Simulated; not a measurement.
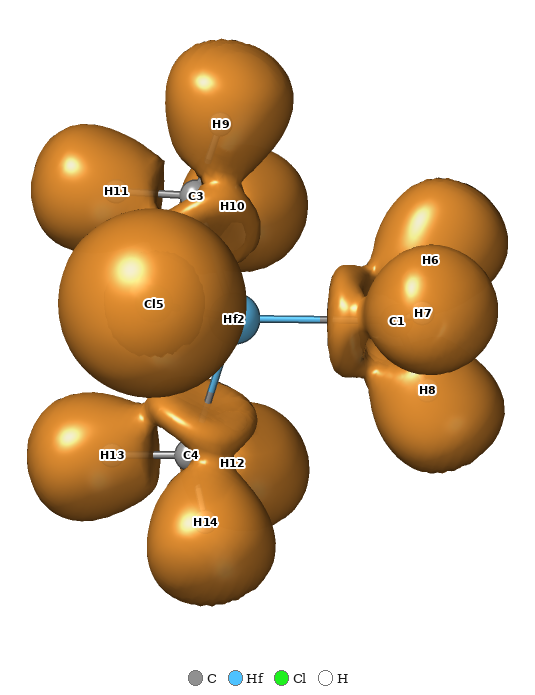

Figure. C3H9ClHf (SMILES [CH3][Hf]([CH3])([CH3])[Cl]). Isosurface of the ELF at 0.75 (orange), seen at a tilt. Only the valence region is drawn (cores and ρ < 0.01 e/Å³ removed).

Geometry: PBE0-D4/def2-TZVP; core potentials replace the inner electrons of Hf.

Level of theory: RKS PBE0-D4/def2-TZVPP.

```xyz
14

C    -1.6352    1.1908    0.4075
Hf    0.2044    0.3718   -0.4860
C     1.6878    0.1931    1.1341
C    -0.2440   -1.6901   -1.1221
Cl    1.0150    1.6813   -2.2729
H    -1.4917    1.3939    1.4767
H    -1.9580    2.1257   -0.0646
H    -2.4627    0.4747    0.3198
H     1.9255    1.1636    1.5865
H     1.3063   -0.4560    1.9333
H     2.6303   -0.2425    0.7808
H    -0.6713   -2.2656   -0.2907
H     0.6585   -2.2173   -1.4547
H    -0.9649   -1.7235   -1.9478
```

Identify the bonds, lone pairs and shells in this picture.

Answer. The ELF exceeds this value in one region wrapped around Cl (its valence shell) and three joined regions spread over several atoms (C, H), in which their bonds and any lone pairs are merged.

Values along some short contacts:
C–Hf (2.20 Å): the ELF peaks at about 0.95 in the valence shell of C, 0.7 Å from its nucleus, and is about 0.50 at the midpoint. Hf–Cl (2.36 Å): the ELF peaks at about 0.85 in the valence shell of Cl, 0.8 Å from its nucleus, and is about 0.35 at the midpoint.

The PBE0-D4/def2-TZVPP single point behind this (14 atoms in its input) took 6.5 s (wall time) on 4 threads of Arm Neoverse V2. The command was `dft run in.yaml --threads 4 --pin off --events-out ev --progress --plain --max-ram 11315MiB`. The host was shared, so the time is rough. The program was a development build.
